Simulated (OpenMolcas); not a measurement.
## CH3Cl3Sn: excited-state calculation (part 1 of 2)

System: CH3Cl3Sn.
Method: CASSCF/def2-SVP (OpenMolcas 26.06).

The geometry comes from this level: GFN2-xTB.

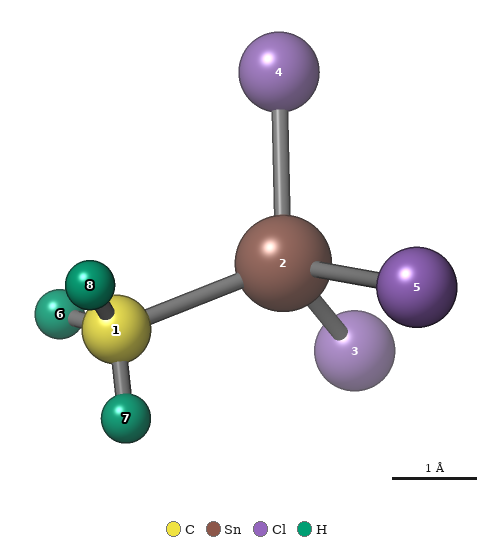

**Figure 1.** The input geometry (ball-and-stick view, seen at a tilt; atoms are numbered from 1 in the order of the input). Sticks mark near contacts. Bond lengths as drawn: Cl–Sn 2.33 Å, C–H 1.08 Å and C–Sn 2.22 Å.

## Key numbers

| quantity | value |
| --- | --- |
| outcome | converged |
| total energy | −1631.155189 hartree |
| CASSCF energy | −1631.155189 hartree |
| basis functions | 109 |
| hardware | 1 thread of Arm Neoverse V2, 24 GiB of memory available, shared host |
| wall time | 26 s |
| peak memory | 0.08 GiB |

Also noted for this run: an active orbital turned away from the chosen space.

## Input
```
&gateway
  coord
  8
  angstrom
  C       -0.927320      -0.282410       0.895650
  Sn       0.631880       0.191100      -0.609250
  Cl       2.527290      -1.136720      -0.374740
  Cl      -0.119110      -0.114450      -2.790060
  Cl       1.354450       2.398940      -0.471490
  H       -1.211660      -1.317430       0.754370
  H       -0.492730      -0.122760       1.874280
  H       -1.762800       0.383740       0.721240
  basis=def2-SVP
  group=NoSym
  ricd

&seward

&rasscf
  fileorb=$CurrDir/step1.ScfOrb
  spin=1
  nactel=6 0 0
  inactive=38
  ras2=6
  ciroot=3 3 1
  orblisting=Nothing
  orbappear=Compact
```

Launched with:
```bash
export MOLCAS_MEM=1860
pymolcas step2.input > step2.log
```

## Output
```
--- Start Module: gateway ---

                                              &GATEWAY

                       available to each process: 1.9 GB of memory, 1 thread

++    Symmetry information:
      ---------------------

                    Character Table for C1

                             E
                    a        1  x, y, xy, Rz, z, xz, Ry, yz, Rx, I
--

++    Basis set information:
      ----------------------

      Basis set label: C.DEF2-SVP.........

      Electronic valence basis set:
      ------------------
      Associated Effective Charge   6.000000 au
      Associated Actual Charge      6.000000 au
      Nuclear Model: Point charge

      Shell  nPrim  nBasis  Cartesian Spherical Contaminant
         s       7       3        X
         p       4       2        X
         d       1       1                 X

      Basis set label: SN.DEF2-SVP....ECP.....

      Electronic valence basis set:
      ------------------
      Associated Effective Charge  22.000000 au
      Associated Actual Charge     50.000000 au
      Nuclear Model: Point charge

      Shell  nPrim  nBasis  Cartesian Spherical Contaminant
         s      10       4        X
         p       7       4        X
         d       6       2                 X

      Pseudo Potential specification:
      =======================================

      Number of Core Electrons:  28

      Potential  nTerms
           H       2
         s-H       4
         p-H       6
         d-H       6

      Effective Core Potential specification:
      =======================================

      Basis set label: CL.DEF2-SVP.........

      Electronic valence basis set:
      ------------------
      Associated Effective Charge  17.000000 au
      Associated Actual Charge     17.000000 au
      Nuclear Model: Point charge

      Shell  nPrim  nBasis  Cartesian Spherical Contaminant
         s      10       4        X
         p       7       3        X
         d       1       1                 X

      Basis set label: H.DEF2-SVP.........

      Electronic valence basis set:
      ------------------
      Associated Effective Charge   1.000000 au
      Associated Actual Charge      1.000000 au
      Nuclear Model: Point charge

      Shell  nPrim  nBasis  Cartesian Spherical Contaminant
         s       4       2        X
         p       1       1        X
--

++    Molecular structure info:
      -------------------------

                    ************************************************
                    **** Cartesian Coordinates / bohr, angstrom ****
                    ************************************************

     Center  Label                x              y              z                     x              y              z
        1      C1              -1.752381      -0.533678       1.692533             -0.927320      -0.282410       0.895650
        2      SN2              1.194080       0.361127      -1.151316              0.631880       0.191100      -0.609250
        3      CL3              4.775886      -2.148089      -0.708156              2.527290      -1.136720      -0.374740
        4      CL4             -0.225085      -0.216279      -5.272449             -0.119110      -0.114450      -2.790060
        5      CL5              2.559540       4.533340      -0.890987              1.354450       2.398940      -0.471490
        6      H6              -2.289706      -2.489582       1.425553             -1.211660      -1.317430       0.754370
        7      H7              -0.931125      -0.231983       3.541876             -0.492730      -0.122760       1.874280
        8      H8              -3.331209       0.725164       1.362946             -1.762800       0.383740       0.721240

                    ***************************************
                    *    InterNuclear Distances / bohr    *
                    ***************************************

               1 C1            2 SN2           3 CL3           4 CL4           5 CL5           6 H6
    1 C1       0.000000
    2 SN2      4.191633        0.000000
    3 CL3      7.140581        4.395667        0.000000
    4 CL4      7.137531        4.396723        7.040907        0.000000
    5 CL5      7.137359        4.397682        7.041812        7.036350        0.000000
    6 H6       2.045864        5.186863        7.388634        7.368432        8.843244        0.000000
    7 H7       2.045862        5.185974        7.369139        8.842571        7.385344        3.379544
    8 H8       2.045973        5.189632        8.847036        7.386663        7.367723        3.379828

               7 H7            8 H8
    7 H7       0.000000
    8 H8       3.379981        0.000000

                    *******************************************
                    *    InterNuclear Distances / angstrom    *
                    *******************************************

               1 C1            2 SN2           3 CL3           4 CL4           5 CL5           6 H6
    1 C1       0.000000
    2 SN2      2.218116        0.000000
    3 CL3      3.778633        2.326087        0.000000
    4 CL4      3.777019        2.326645        3.725888        0.000000
    5 CL5      3.776928        2.327153        3.726366        3.723476        0.000000
    6 H6       1.082624        2.744770        3.909897        3.899206        4.679643        0.000000
    7 H7       1.082623        2.744299        3.899580        4.679287        3.908156        1.788378
    8 H8       1.082683        2.746235        4.681650        3.908854        3.898831        1.788528

               7 H7            8 H8
    7 H7       0.000000
    8 H8       1.788609        0.000000

                    **************************************
                    *    Valence Bond Angles / degree    *
                    **************************************
                          Atom centers                 Phi
                      6 H6       1 C1       7 H7       111.37
                      6 H6       1 C1       8 H8       111.38
                      7 H7       1 C1       8 H8       111.39
--

            Nuclear Potential Energy            494.70892883 au

--- Stop Module: gateway /rc=_RC_ALL_IS_WELL_ ---

--- Start Module: seward ---

                                              &SEWARD

                       available to each process: 1.9 GB of memory, 1 thread

               SEWARD will generate:
                  Multipole Moment integrals up to order  2
                  Kinetic Energy integrals
                  Nuclear Attraction integrals (point charge)
                  One-Electron Hamiltonian integrals modified with ECP contributions
                  Velocity integrals
                  Pseudo Potential integrals
                  Orbital angular momentum around (  1.5185   0.4617  -1.4662 )
                  Velocity quadrupole around (  1.5185   0.4617  -1.4662 )
                  RI decomposed two-electron repulsion integrals stored Cholesky style
                   - acCD auxiliary basis
                   - CD Threshold:   1.00E-04

                   Integrals are discarded if absolute value <: 1.00E-14
                   Integral cutoff threshold is set to       <: 1.00E-16

            Nuclear Potential Energy            494.70892883 au

      Basis set specifications :
      Symmetry species         a
      Basis functions          109

--- Stop Module: seward /rc=_RC_ALL_IS_WELL_ ---
--- Module seward spent 1 second ---

--- Start Module: rasscf ---

                                              &RASSCF

                       available to each process: 1.9 GB of memory, 1 thread

      Header of the ONEINT file:
      --------------------------

      OrdInt status: non-squared

      Cartesian coordinates in angstrom:
      -----------------------------------------------------
      No.  Label        X            Y            Z
      -----------------------------------------------------
       1   C1        -0.92732000  -0.28241000   0.89565000
       2   SN2        0.63188000   0.19110000  -0.60925000
       3   CL3        2.52729000  -1.13672000  -0.37474000
       4   CL4       -0.11911000  -0.11445000  -2.79006000
       5   CL5        1.35445000   2.39894000  -0.47149000
       6   H6        -1.21166000  -1.31743000   0.75437000
       7   H7        -0.49273000  -0.12276000   1.87428000
       8   H8        -1.76280000   0.38374000   0.72124000
      -----------------------------------------------------
      Nuclear repulsion energy =  494.70892883

++    Wave function specifications:
      -----------------------------

      Number of closed shell electrons          76
      Number of electrons in active shells       6
      Max number of holes in RAS1 space          0
      Max nr of electrons in RAS3 space          0
      Number of inactive orbitals               38
      Number of active orbitals                  6
      Number of secondary orbitals              65
      Spin quantum number                      0.0
      State symmetry                             1
--

++    Orbital specifications:
      -----------------------

      Symmetry species                           1
                                                 a
      Frozen orbitals                            0
      Inactive orbitals                         38
      Active orbitals                            6
      RAS1 orbitals                              0
      RAS2 orbitals                              6
      RAS3 orbitals                              0
      Secondary orbitals                        65
      Deleted orbitals                           0
      Number of basis functions                109
--

++    CI expansion specifications:
      ----------------------------

      Number of CSFs                           175
      Number of spin combinations              210
      Number of determinants                   400
      Number of root(s) required                 3
      Root chosen for geometry opt.              3
      CI roots used                              1     2     3
      weights                                0.333 0.333 0.333
      highest root included in the CI            3
      max. size of the explicit Hamiltonian    175
--

++    Optimization specifications:
      ----------------------------

      RASSCF algorithm: LK RI/DF
      Maximum number of macro iterations       200
      Maximum number of SX iterations          100
      Threshold for RASSCF energy            1.000E-08
      Threshold for max MO rotation          1.000E-01
      Threshold for max BLB element          1.000E-04
      Level shift parameter                  5.000E-01
      Make Quasi-Newton update
--

      The MO-coefficients are taken from the file:
      step1.ScfOrb
      Title: SCF orbitals

      Total molecular charge    0.00

      ************************************************************************************************************************
      *                                            Wave function control section                                             *
      ************************************************************************************************************************

                                         RASSCF iterations: Energy and convergence statistics
                                         ----------------------------------------------------
```
